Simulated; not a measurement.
# CHBS: an energy map over bond length B1–C2 and angle B1–C2–S3

How does the energy of CHBS, SMILES B#CS change over two coordinates at once? A grid of runs gives the map.

Program: an electronic-structure code. Level of theory: RHF/def2-TZVP. These are calculated values, not measurements.

## 1. Starting geometry

SMILES `B#CS`, 4 atoms, charge 0, spin multiplicity 1.

Atoms are counted from 1 here; the program's logs count them from 0.

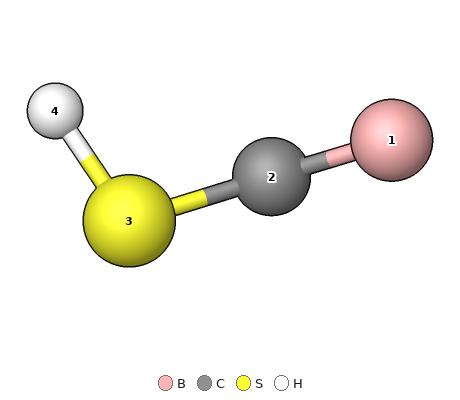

The starting geometry (boron pink, carbon grey, sulfur yellow, hydrogen white); atoms are numbered from 1 in the order of the file.

As a file:

```xyz
4

B    -1.4776    1.1650    0.4013
C    -0.7371   -0.0125   -0.0345
S     0.7042   -0.3722   -0.7181
H     1.5105   -0.7804    0.3513
```

## 2. Relaxing the molecule

The input, input.yaml:

```yaml
crystal:
  periodic: [false, false, false]
  atoms:
    - { symbol: B, position_ang: [-1.47756, 1.165009, 0.401253] }
    - { symbol: C, position_ang: [-0.737054, -0.012456, -0.034525] }
    - { symbol: S, position_ang: [0.704175, -0.372185, -0.718062] }
    - { symbol: H, position_ang: [1.51045, -0.780378, 0.351334] }
basis:
  gaussian: { orbitals: def2-TZVP }
hamiltonian:
  xc: hf
output:
  forces: true
relax:
  f_tol: 0.003
  max_steps: 120
```

Launch:

```sh
dft run input.yaml --threads 1 --pin off --max-ram 2560MiB --backend cpu --events-out ev --progress --plain --runs-dir out
```

The program printed:

```text
Warning: RAYON_NUM_THREADS=1 ignored (pool sized by the plan → 1); use --threads N
The last accepted step is kept in <dir> (removed where the run ends without a failure and the disk answers)
Engine: dft, aarch64-unknown-linux-gnu
Functional definition: HF
  exchange = exact_x
  correlation = 0
824 factors; their error is unknown
mean field evaluation 1: about -12527.8869 eV, gradient 2.2e1 eV
mean field evaluation 2: about -12529.1890 eV, gradient 1.5e1 eV
mean field evaluation 4: about -12529.9724 eV, gradient 1.6e0 eV
mean field evaluation 8: about -12530.0357 eV, gradient 2.6e-1 eV
mean field evaluation 16: about -12530.1604 eV, gradient 2.4e-5 eV
mean field evaluation 32: about -12526.7446 eV, gradient 5.3e0 eV
mean field -12530.16040212 eV, -460.4749015302 hartree, gradient 5.7e-5 eV, S^2 0.000000; 0 other end points of the search recorded, 0 dependent functions left out
the calculation of the forces begins
reference -12530.16040212 eV, -460.4749015302 hartree; 14, 14 occupied and 91, 91 virtual orbitals, 824 factors
relax step   1: F+E_penalty+E_count = -12530.16040212 eV  Δ(F+E_penalty+E_count) = +0.000e0 eV  max|allowed force component| = 2.828e0 eV/Å  Δτ_max = 0.0000 Å  (86 SCF iters, accepted)
these checks for a lower state are left out or cut short: starts, cluster_reference, orbital_swaps, neighbouring_geometries, increment
824 factors; their error is unknown
mean field -12530.41527564 eV, -460.4842679594 hartree, gradient 3.2e-5 eV, S^2 0.000000; 0 other end points of the search recorded, 0 dependent functions left out
the calculation of the forces begins
reference -12530.41527564 eV, -460.4842679594 hartree; 14, 14 occupied and 91, 91 virtual orbitals, 824 factors
relax step   2: F+E_penalty+E_count = -12530.41527564 eV  Δ(F+E_penalty+E_count) = -2.549e-1 eV  max|allowed force component| = 1.336e0 eV/Å  Δτ_max = 0.1695 Å  (62 SCF iters, accepted)
these checks for a lower state are left out or cut short: starts, cluster_reference, orbital_swaps, neighbouring_geometries, increment
824 factors; their error is unknown
mean field evaluation 64: about -12530.5807 eV, gradient 3.5e-4 eV
mean field -12530.58071301 eV, -460.4903476705 hartree, gradient 2.1e-5 eV, S^2 0.000000; 0 other end points of the search recorded, 0 dependent functions left out
the calculation of the forces begins
reference -12530.58071301 eV, -460.4903476705 hartree; 14, 14 occupied and 91, 91 virtual orbitals, 824 factors
relax step   3: F+E_penalty+E_count = -12530.58071301 eV  Δ(F+E_penalty+E_count) = -1.654e-1 eV  max|allowed force component| = 9.240e-1 eV/Å  Δτ_max = 0.1960 Å  (51 SCF iters, accepted)
these checks for a lower state are left out or cut short: starts, cluster_reference, orbital_swaps, neighbouring_geometries, increment
824 factors; their error is unknown
mean field -12530.62069987 eV, -460.4918171604 hartree, gradient 1.5e-5 eV, S^2 0.000000; 0 other end points of the search recorded, 0 dependent functions left out
the calculation of the forces begins
reference -12530.62069987 eV, -460.4918171604 hartree; 14, 14 occupied and 91, 91 virtual orbitals, 824 factors
relax step   4: F+E_penalty+E_count = -12530.62069987 eV  Δ(F+E_penalty+E_count) = -3.999e-2 eV  max|allowed force component| = 7.844e-1 eV/Å  Δτ_max = 0.1425 Å  (53 SCF iters, accepted)
these checks for a lower state are left out or cut short: starts, cluster_reference, orbital_swaps, neighbouring_geometries, increment
824 factors; their error is unknown
mean field -12530.63775903 eV, -460.4924440729 hartree, gradient 1.5e-5 eV, S^2 0.000000; 0 other end points of the search recorded, 0 dependent functions left out
the calculation of the forces begins
reference -12530.63775903 eV, -460.4924440729 hartree; 14, 14 occupied and 91, 91 virtual orbitals, 824 factors
relax step   5: F+E_penalty+E_count = -12530.63775903 eV  Δ(F+E_penalty+E_count) = -1.706e-2 eV  max|allowed force component| = 2.737e-1 eV/Å  Δτ_max = 0.0338 Å  (45 SCF iters, accepted)
these checks for a lower state are left out or cut short: starts, cluster_reference, orbital_swaps, neighbouring_geometries, increment
824 factors; their error is unknown
mean field -12530.64206565 eV, -460.4926023382 hartree, gradient 2.7e-5 eV, S^2 0.000000; 0 other end points of the search recorded, 0 dependent functions left out
the calculation of the forces begins
reference -12530.64206565 eV, -460.4926023382 hartree; 14, 14 occupied and 91, 91 virtual orbitals, 824 factors
relax step   6: F+E_penalty+E_count = -12530.64206565 eV  Δ(F+E_penalty+E_count) = -4.307e-3 eV  max|allowed force component| = 1.096e-1 eV/Å  Δτ_max = 0.0172 Å  (47 SCF iters, accepted)
these checks for a lower state are left out or cut short: starts, cluster_reference, orbital_swaps, neighbouring_geometries, increment
824 factors; their error is unknown
mean field -12530.64328191 eV, -460.4926470350 hartree, gradient 2.5e-5 eV, S^2 0.000000; 0 other end points of the search recorded, 0 dependent functions left out
the calculation of the forces begins
reference -12530.64328191 eV, -460.4926470350 hartree; 14, 14 occupied and 91, 91 virtual orbitals, 824 factors
relax step   7: F+E_penalty+E_count = -12530.64328191 eV  Δ(F+E_penalty+E_count) = -1.216e-3 eV  max|allowed force component| = 1.418e-1 eV/Å  Δτ_max = 0.0219 Å  (46 SCF iters, accepted)
these checks for a lower state are left out or cut short: starts, cluster_reference, orbital_swaps, neighbouring_geometries, increment
824 factors; their error is unknown
mean field evaluation 96: about -12530.6453 eV, gradient 1.8e-3 eV
mean field -12530.64529033 eV, -460.4927208430 hartree, gradient 1.7e-5 eV, S^2 0.000000; 0 other end points of the search recorded, 0 dependent functions left out
the calculation of the forces begins
reference -12530.64529033 eV, -460.4927208430 hartree; 14, 14 occupied and 91, 91 virtual orbitals, 824 factors
relax step   8: F+E_penalty+E_count = -12530.64529033 eV  Δ(F+E_penalty+E_count) = -2.008e-3 eV  max|allowed force component| = 1.121e-1 eV/Å  Δτ_max = 0.0243 Å  (45 SCF iters, accepted)
these checks for a lower state are left out or cut short: starts, cluster_reference, orbital_swaps, neighbouring_geometries, increment
824 factors; their error is unknown
mean field -12530.64645531 eV, -460.4927636556 hartree, gradient 1.5e-5 eV, S^2 0.000000; 0 other end points of the search recorded, 0 dependent functions left out
the calculation of the forces begins
reference -12530.64645531 eV, -460.4927636556 hartree; 14, 14 occupied and 91, 91 virtual orbitals, 824 factors
relax step   9: F+E_penalty+E_count = -12530.64645531 eV  Δ(F+E_penalty+E_count) = -1.165e-3 eV  max|allowed force component| = 2.283e-2 eV/Å  Δτ_max = 0.0223 Å  (45 SCF iters, accepted)
these checks for a lower state are left out or cut short: starts, cluster_reference, orbital_swaps, neighbouring_geometries, increment
824 factors; their error is unknown
mean field -12530.64656746 eV, -460.4927677767 hartree, gradient 1.8e-5 eV, S^2 0.000000; 0 other end points of the search recorded, 0 dependent functions left out
the calculation of the forces begins
reference -12530.64656746 eV, -460.4927677767 hartree; 14, 14 occupied and 91, 91 virtual orbitals, 824 factors
relax step  10: F+E_penalty+E_count = -12530.64656746 eV  Δ(F+E_penalty+E_count) = -1.121e-4 eV  max|allowed force component| = 2.630e-3 eV/Å  Δτ_max = 0.0083 Å  (43 SCF iters, accepted)
824 factors; their error is unknown
mean field evaluation 128: about -12530.6466 eV, gradient 2.6e-5 eV
mean field -12530.64656746 eV, -460.4927677767 hartree, gradient 1.7e-5 eV, S^2 0.000000; 1 other end points of the search recorded, 0 dependent functions left out
the calculation of the forces begins
reference -12530.64656746 eV, -460.4927677767 hartree; 14, 14 occupied and 91, 91 virtual orbitals, 824 factors
Total energy: -12530.64656746 eV, -460.4927677767 hartree
Atom 0 at    -1.715915     1.067873     0.150084 Å, force     0.001188    -0.000766    -0.001309 eV/Å
Atom 1 at    -0.465938     0.215828     0.328451 Å, force     0.001562    -0.000610     0.000424 eV/Å
Atom 2 at     0.691542    -0.281143    -0.641257 Å, force    -0.001272     0.000255     0.002630 eV/Å
Atom 3 at     1.490323    -1.002568     0.162722 Å, force    -0.001477     0.001120    -0.001745 eV/Å
Dipole moment:     0.798570    -0.468988    -0.179221 e Å
```

Run time: 25 s. Hardware: 1 thread of Arm Neoverse N1, shared host; peak memory 0.19 GiB.

The steps of the relaxation:

| step | energy from step 1 (eV) | largest force component (eV/Å) |
| --- | --- | --- |
| 1 | 0.0000 | 2.8276 |
| 2 | -0.2549 | 1.3365 |
| 3 | -0.4203 | 0.9240 |
| 4 | -0.4603 | 0.7844 |
| 5 | -0.4774 | 0.2737 |
| 6 | -0.4817 | 0.1096 |
| 7 | -0.4829 | 0.1418 |
| 8 | -0.4849 | 0.1121 |
| 9 | -0.4861 | 0.0228 |
| 10 | -0.4862 | 0.0026 |

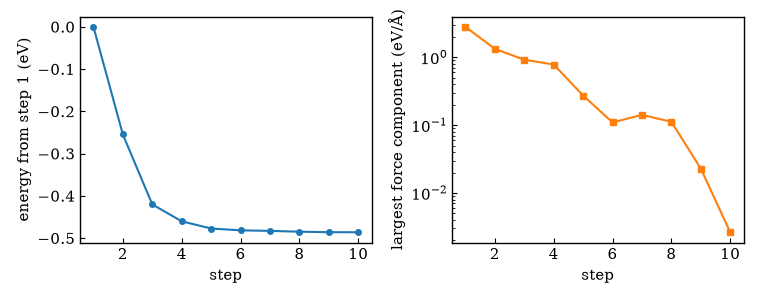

Energy and force, step by step.

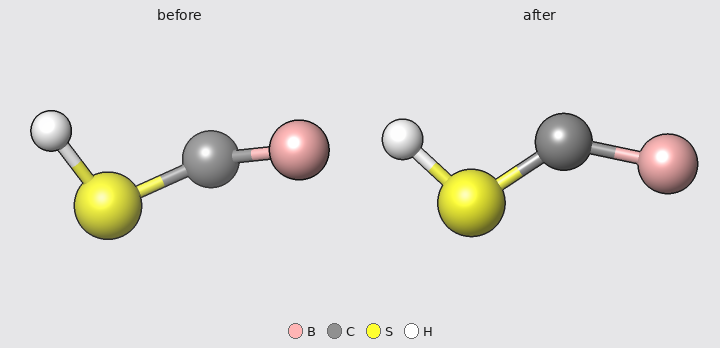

The geometry before (left) and after (right).

Close pairs (by a distance rule), those that changed most:

| bond | before (Å) | after (Å) | change (Å) |
| --- | --- | --- | --- |
| B1–C2 | 1.458 | 1.523 | +0.066 |
| S3–H4 | 1.400 | 1.343 | -0.057 |
| C2–S3 | 1.635 | 1.590 | -0.045 |

## 3. Setting up the map

- bond length B1–C2: 15 values from 1.28 to 1.98 Å
- angle B1–C2–S3: 15 values from 109.5 to 159.5 °

Nothing else is relaxed (all other coordinates rigid). Energies count from the relaxed molecule at the same level.

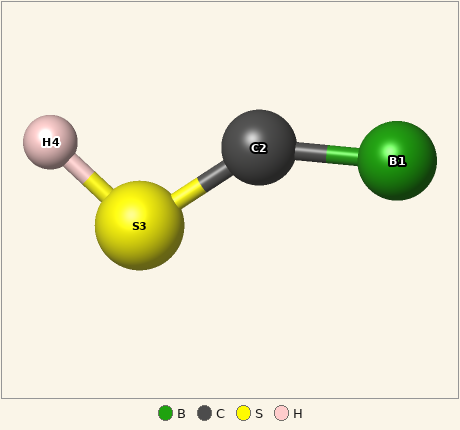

The geometry at bond length B1–C2 = 1.53 Å, angle B1–C2–S3 = 141.6°.

Below, 3 of the grid's runs; all are launched alike.

(Part 1 of 2 ends here.)
